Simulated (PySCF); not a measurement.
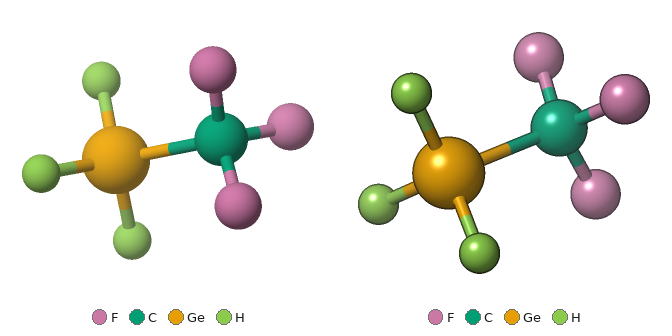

Source: calculation with PySCF.

Both panels show the same species.

> Give the formula.

CH₃F₃Ge, 8 atoms: 1 carbon, 3 hydrogen, 3 fluorine and 1 germanium.

> Name some functional groups or characteristic bonds that it holds.

Among them: C–F bond.

Run time: the PBE0-D3(BJ)/def2-SVP geometry optimisation behind this (8 atoms in its input) took 1.8 min on one thread (processor not recorded).
